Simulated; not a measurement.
# Single-point calculation of CH3Al (charge +1)

System: CH3Al, charge +1, multiplicity 2.
Method: MP2/6-31G*, UHF.

The geometry was optimised with MP2/6-31G*.

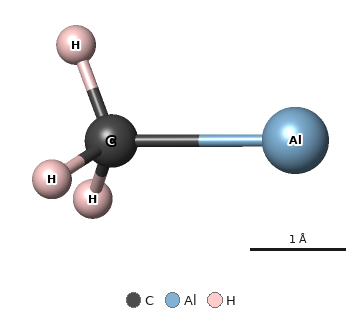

**Figure 1.** The structure (ball-and-stick view, seen at a tilt). Sticks mark near contacts. Bond lengths as drawn: Al–C 2.00 Å and C–H 1.10 Å.

**Input**
```yaml
crystal:
  periodic: [false, false, false]
  atoms:
    - symbol: C
      position_ang: [-0.130779, -0.057314, 0.053819]
    - symbol: Al
      position_ang: [1.580245, 0.692548, -0.650340]
    - symbol: H
      position_ang: [-0.233593, -1.127924, -0.170391]
    - symbol: H
      position_ang: [-0.207980, 0.048523, 1.144639]
    - symbol: H
      position_ang: [-1.007893, 0.444167, -0.377727]
basis:
  gaussian:
    orbitals: "6-31G*"
total_charge: 1
magnetization:
  spin_polarized: true
  initial_magnetization: 1
correlation:
  method: mp2
```

Launch command:
```bash
dft run job.yaml --threads 1 --pin off --max-ram 3480MiB --events-out events.jsonl --progress --plain --runs-dir runs
```

**What the program printed**
```
Functional definition: HF
  name "HF"
  exchange = exact_x
  correlation = 0
403 factors; integrals over basis functions are off by at most 6.9e-4 eV
mean field evaluation 1: about -7647.5708 eV, gradient 3.0e1 eV
mean field evaluation 2: about -7647.5919 eV, gradient 3.0e1 eV
mean field evaluation 4: about -7652.7555 eV, gradient 2.2e0 eV
mean field evaluation 8: about -7652.8586 eV, gradient 3.5e-4 eV
mean field -7652.85855553 eV, -281.2373646220 hartree, gradient 7.1e-6 eV, S^2 0.781185; 0 other end points of the search recorded, 0 dependent functions left out
6 core orbitals not correlated: weight in the atoms' cores, before any rotation towards them, 1.000 or more for the frozen orbitals, at most 0.000 for the correlated occupied ones
reference -7652.85855553 eV, -281.2373646220 hartree; 5, 4 occupied and 29, 30 virtual orbitals, 403 factors
second order -4.18957850 eV of doubles, -0.00000000 eV of singles
Total energy: -7657.04813403 eV, -281.3913287921 hartree
```

**Results in brief**

- outcome: converged
- total energy: −281.391329 hartree
- SCF energy: −281.237365 hartree
- MP2 energy: −281.391329 hartree
- correlation energy: −0.153964 hartree
- basis functions: 40
- ⟨S²⟩: 0.781
- SCF solution under orbital rotations: stable
- hardware: 1 thread of Arm Neoverse V2, 128 GiB of memory available, shared host
- peak memory: 0.083 GiB

Timing: the run behind this (5 atoms in its input) took 0.24 s of wall time on one thread of Arm Neoverse V2. The machine was shared, so the time is rough. The program was a development build.
